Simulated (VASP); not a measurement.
# MoTe2 monolayer: G0W0 gap of a sheet against vacuum

Wanted: the quasiparticle gap of a sheet of MoTe2 monolayer, and how far the repeats disturb it.

Method: PBE, no spin polarisation; plane waves and PAW (Mo_sv, Te), in the first sound run; inputs show where later runs differ, in VASP 6.6.1.

## Step 1: Set-up

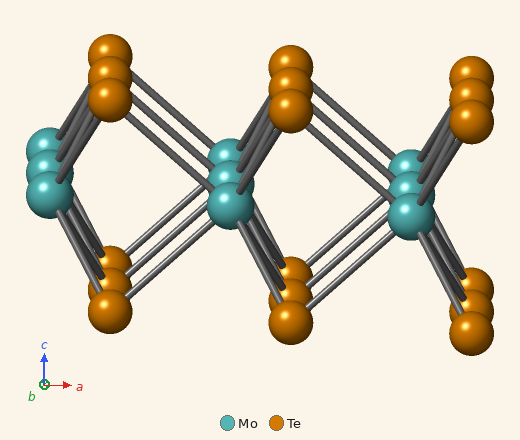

The cell as given, nearly edge on (molybdenum teal, tellurium orange). 3×3×1 cells are drawn.

The cell holds 3 atoms: 1 Mo and 2 Te. Its edges and angles: a = 3.550 Å, b = 3.550 Å, c = 12.000 Å, α = 90.0°, β = 90.0°, γ = 120.0°. Vacuum lies along c.

As a file:

```
Mo Te
1.0
     3.55000    0.00000    0.00000
    -1.77500    3.07439    0.00000
     0.00000    0.00000   12.00000
Mo Te
1 2
Direct
  0.33333 0.66667 0.50000
  0.66667 0.33333 0.65083
  0.66667 0.33333 0.34917
```

## Step 2: Relaxation

The atoms are relaxed first inside the given cell, which is kept (ISIF = 2), since band edges depend on the positions.

The input, INCAR:

```
SYSTEM = Te2Mo
PREC = Accurate
ENCUT = 400
EDIFF = 1E-06
NELM = 100
ISMEAR = 0
SIGMA = 0.05
LREAL = .FALSE.
ALGO = Normal
GGA = PE
NBANDS = 19
LASPH = .TRUE.
LWAVE = .FALSE.
LCHARG = .FALSE.
KPAR = 4
IBRION = 2
NSW = 60
ISIF = 2
EDIFFG = -0.01
```

The input, POSCAR:

```
Te2Mo
1.0
    3.5500000000      0.0000000000      0.0000000000
   -1.7750000000      3.0743901834      0.0000000000
    0.0000000000      0.0000000000     12.0000000000
Mo Te
1 2
Direct
    0.3333333333      0.6666666667      0.5000000000
    0.6666666667      0.3333333333      0.6508333334
    0.6666666667      0.3333333333      0.3491666666
```

The input, KPOINTS:

```
Automatic mesh
0
Gamma
7 7 1
0 0 0
```

Potentials, in the order of the species: Mo_sv and Te (PBE family, release 64).

The run is started by

```console
$ mpirun -np 8 vasp_std
```

What it wrote:

```text
[banner, memory and clock lines left out]
running    8 mpi-ranks, on    1 nodes
 distrk:  each k-point on    2 cores,    4 groups
 distr:  one band on    1 cores,    2 groups

 POSCAR found type information on POSCAR MoTe
 POSCAR found :  2 types and       3 ions
|                                                                             |
|           W    W    AA    RRRRR   N    N  II  N    N   GGGG   !!!           |
|           W    W   A  A   R    R  NN   N  II  NN   N  G    G  !!!           |
|           W    W  A    A  R    R  N N  N  II  N N  N  G       !!!           |
|           W WW W  AAAAAA  RRRRR   N  N N  II  N  N N  G  GGG   !            |
|           WW  WW  A    A  R   R   N   NN  II  N   NN  G    G                |
|           W    W  A    A  R    R  N    N  II  N    N   GGGG   !!!           |
|                                                                             |
|     For optimal performance we recommend to set                             |
|       NCORE = 2 up to number-of-cores-per-socket                            |
|     NCORE specifies how many cores store one orbital (NPAR=cpu/NCORE).      |
|     This setting can greatly improve the performance of VASP for DFT.       |
|     The default, NCORE=1 might be grossly inefficient on modern             |
|     multi-core architectures or massively parallel machines. Do your        |
|     Unfortunately you need to use the default for GW and RPA                |
|     calculations (for HF NCORE is supported but not extensively tested      |
|     yet).                                                                   |
|                                                                             |

 LDA part: xc-table for (Slater+PW92), standard interpolation
|                                                                             |
|           W    W    AA    RRRRR   N    N  II  N    N   GGGG   !!!           |
|           W    W   A  A   R    R  NN   N  II  NN   N  G    G  !!!           |
|           W    W  A    A  R    R  N N  N  II  N N  N  G       !!!           |
|           W WW W  AAAAAA  RRRRR   N  N N  II  N  N N  G  GGG   !            |
|           WW  WW  A    A  R   R   N   NN  II  N   NN  G    G                |
|           W    W  A    A  R    R  N    N  II  N    N   GGGG   !!!           |
|                                                                             |
|     The number of bands has been changed from the values supplied in        |
|     The orbitals not found in the WAVECAR file will be initialized with     |
|     random numbers, which is usually adequate. For correlated               |
|     calculations, however, you should redo the groundstate calculation.     |
|     I found NBANDS = 19. Now, NBANDS = 20.                                  |
|                                                                             |

 POSCAR, INCAR and KPOINTS ok, starting setup
 FFT: planning ... GRIDC
 FFT: planning ... GRID_SOFT
 FFT: planning ... GRID
 WAVECAR not read
 entering main loop
       N       E                     dE             d eps       ncg     rms          rms(c)
DAV:   1     0.102674069699E+03    0.10267E+03   -0.12147E+04   424   0.874E+02
DAV:   2    -0.133725715398E+02   -0.11605E+03   -0.11358E+03   416   0.203E+02
DAV:   3    -0.185724402685E+02   -0.51999E+01   -0.51505E+01   392   0.375E+01
DAV:   4    -0.187032806313E+02   -0.13084E+00   -0.13079E+00   456   0.596E+00
DAV:   5    -0.187043159673E+02   -0.10353E-02   -0.10353E-02   404   0.538E-01    0.146E+01
DAV:   6    -0.183308606506E+02    0.37346E+00   -0.49240E+00   332   0.119E+01    0.621E+00
DAV:   7    -0.182315830039E+02    0.99278E-01   -0.41719E+00   352   0.934E+00    0.432E+00
DAV:   8    -0.180269048516E+02    0.20468E+00   -0.93801E-01   352   0.492E+00    0.124E+00
DAV:   9    -0.180251976026E+02    0.17072E-02   -0.70757E-02   384   0.139E+00    0.670E-01
DAV:  10    -0.180212291575E+02    0.39684E-02   -0.16116E-02   372   0.749E-01    0.161E-01
DAV:  11    -0.180208232210E+02    0.40594E-03   -0.72589E-04   412   0.153E-01    0.702E-02
DAV:  12    -0.180209688252E+02   -0.14560E-03   -0.14733E-04   352   0.601E-02    0.443E-02
DAV:  13    -0.180212550621E+02   -0.28624E-03   -0.54915E-04   344   0.120E-01    0.851E-02
DAV:  14    -0.180213887285E+02   -0.13367E-03   -0.63235E-05   336   0.472E-02    0.204E-02
DAV:  15    -0.180213907768E+02   -0.20482E-05   -0.17960E-05   384   0.263E-02    0.117E-02
DAV:  16    -0.180213926162E+02   -0.18394E-05   -0.28403E-06   300   0.906E-03    0.365E-03
DAV:  17    -0.180213930889E+02   -0.47272E-06   -0.30193E-07   268   0.307E-03
   1 F= -.18021393E+02 E0= -.18021393E+02  d E =-.180214E+02
 curvature:   0.00 expect dE= 0.000E+00 dE for cont linesearch  0.000E+00
 trial: gam= 0.00000 g(F)=  0.112E-04 g(S)=  0.000E+00 ort = 0.000E+00 (trialstep = 0.100E+01)
 search vector abs. value=  0.112E-04
 bond charge predicted
       N       E                     dE             d eps       ncg     rms          rms(c)
DAV:   1    -0.180214002821E+02   -0.76659E-05   -0.23342E-04   328   0.650E-02    0.111E-02
DAV:   2    -0.180214005994E+02   -0.31739E-06   -0.11006E-05   372   0.157E-02    0.695E-03
DAV:   3    -0.180214003948E+02    0.20466E-06   -0.14198E-06   200   0.611E-03
   2 F= -.18021400E+02 E0= -.18021400E+02  d E =-.730588E-05
 trial-energy change:   -0.000007  1 .order   -0.000008   -0.000011   -0.000004
 step:   1.5875(harm=  1.5875)  dis= 0.00082  next Energy=   -18.021402 (dE=-0.887E-05)
 reached required accuracy - stopping structural energy minimisation
```

Wall time 8.6 s (8 MPI ranks of Intel Xeon Platinum 8259CL at 2.50GHz (Skylake/Cascade Lake), shared host); peak memory 1.5 GiB.

The logs omit lines about the potential files and the build; timing stands in the text.

OUTCAR, selected parts (step 2):

```text
ion  position               nearest neighbor table
   1  0.333  0.667  0.500-   2 2.73   3 2.73   2 2.73   3 2.73   2 2.73   3 2.73
   2  0.667  0.333  0.651-   1 2.73   1 2.73   1 2.73   3 3.62
   3  0.667  0.333  0.349-   1 2.73   1 2.73   1 2.73   2 3.62

  LATTYP: Found a hexagonal cell.
 ALAT       =     3.5500000000
 C/A-ratio  =     3.3802816901

 Subroutine GETGRP returns: Found 12 space group operations
 (whereof 12 operations were pure point group operations)

The static configuration has the point symmetry D_3h.

 Found      8 irreducible k-points:

   k-points           NKPTS =      8   k-points in BZ     NKDIM =      8   number of bands    NBANDS=     20

   dimension x,y,z NGX =    24 NGY =   24 NGZ =   80
   dimension x,y,z NGXF=    48 NGYF=   48 NGZF=  160

   ENCUT  =  400.0 eV  29.40 Ry    5.42 a.u.   5.79  5.79 19.57*2*pi/ulx,y,z

   NELECT =      26.0000    total number of electrons

 k-points in reciprocal lattice and weights: Automatic mesh
   0.00000000  0.00000000  0.00000000       0.020
   0.14285714 -0.00000000  0.00000000       0.122
   0.28571429 -0.00000000  0.00000000       0.122
   0.42857143 -0.00000000  0.00000000       0.122
   0.14285714  0.14285714  0.00000000       0.122
   0.28571429  0.14285714  0.00000000       0.245
   0.42857143  0.14285714  0.00000000       0.122
   0.28571429  0.28571429  0.00000000       0.122

 average (electrostatic) potential at core
       1 -78.9564       2 -91.6358       3 -91.6358

 E-fermi :   2.6221

 k-point     1 :       0.0000    0.0000    0.0000
  band No.  band energies     occupation
    ...
      9       0.8590      2.00000
     10       0.8590      2.00000
     11       1.6268      2.00000
     12       1.6268      2.00000
     13       2.0241      2.00000
     14       5.5515      0.00000
     15       5.5515      0.00000
     16       5.8243      0.00000
     17       5.8243      0.00000
     18       6.3469      0.00000
    ...

 k-point     2 :       0.1429   -0.0000    0.0000
  band No.  band energies     occupation
    ...
      9       0.3153      2.00000
     10       1.0809      2.00000
     11       1.2914      2.00000
     12       1.7251      2.00000
     13       1.9754      2.00000
     14       4.6494      0.00000
     15       4.7624      0.00000
     16       5.2968      0.00000
     17       5.7566      0.00000
     18       6.7421      0.00000
    ...

 k-point     3 :       0.2857   -0.0000    0.0000
  band No.  band energies     occupation
    ...
      9      -0.7142      2.00000
     10       0.6824      2.00000
     11       1.2051      2.00000
     12       1.6156      2.00000
     13       1.6271      2.00000
     14       3.9354      0.00000
     15       4.4426      0.00000
     16       4.8673      0.00000
     17       6.0266      0.00000
     18       7.5033      0.00000
    ...

  Total       -0.0235969     -0.0235969     -0.0783939      0.0000000      0.0000000     -0.0000000
  in kB       -0.2886666     -0.2886666     -0.9590119      0.0000000      0.0000000     -0.0000000
  external PRESSURE =      -0.5121150 kB  Pullay stress =       0.0000000 kB

  energy-cutoff  :      400.00
  volume of cell :      130.97
      direct lattice vectors                 reciprocal lattice vectors
     3.550000000  0.000000000  0.000000000     0.281690141  0.162633879  0.000000000
    -1.775000000  3.074390183  0.000000000     0.000000000  0.325267757  0.000000000
     0.000000000  0.000000000 12.000000000     0.000000000  0.000000000  0.083333333

 POSITION                                       TOTAL-FORCE (eV/Angst)
 -----------------------------------------------------------------------------------
     -0.00000      2.04959      6.00000         0.000000      0.000000      0.000000
      1.77500      1.02480      7.81052        -0.000000      0.000000      0.003983
      1.77500      1.02480      4.18948         0.000000     -0.000000     -0.003983
 -----------------------------------------------------------------------------------
    total drift:                                0.000001     -0.000000     -0.000000

  FREE ENERGIE OF THE ION-ELECTRON SYSTEM (eV)
  ---------------------------------------------------
  free  energy   TOTEN  =       -18.0214003948 eV

  energy  without entropy=      -18.0214003948  energy(sigma->0) =      -18.02140039

 reached required accuracy - stopping structural energy minimisation

[... 3 further parts left out ...]
```

The run keeps the 12 symmetry operations of its start, so it cannot find a distortion of lower symmetry.

No atom moved by 0.005 Å in the relaxation.

This step gave:

```
free energy (TOTEN) : -18.02 eV
Fermi energy        : 2.622 eV
```

At PBE, with these data sets, the largest force is down to 0.0040 eV/Å.

[end of part 1 of 5]

[Lines on the potential files, build, host, timing and source positions are cut from VASP's logs without a mark.]

[Logs are printed without paths, hosts, clocks, repeated set-up lines and the standing remarks that a program may print on its own settings, such as how far it seeks lower states.]

[Hosts, paths, dates, database ids (printed as entryN), source tags and the programs' standing remarks are cut or masked in the printed files.]

[Pressures printed for these runs are not shown converged in the cutoff: they can be off by several GPa and have the wrong sign.]

[In band tables of VASP the shares of atoms and orbitals are scaled to a sum of 1 inside the atoms' spheres.]
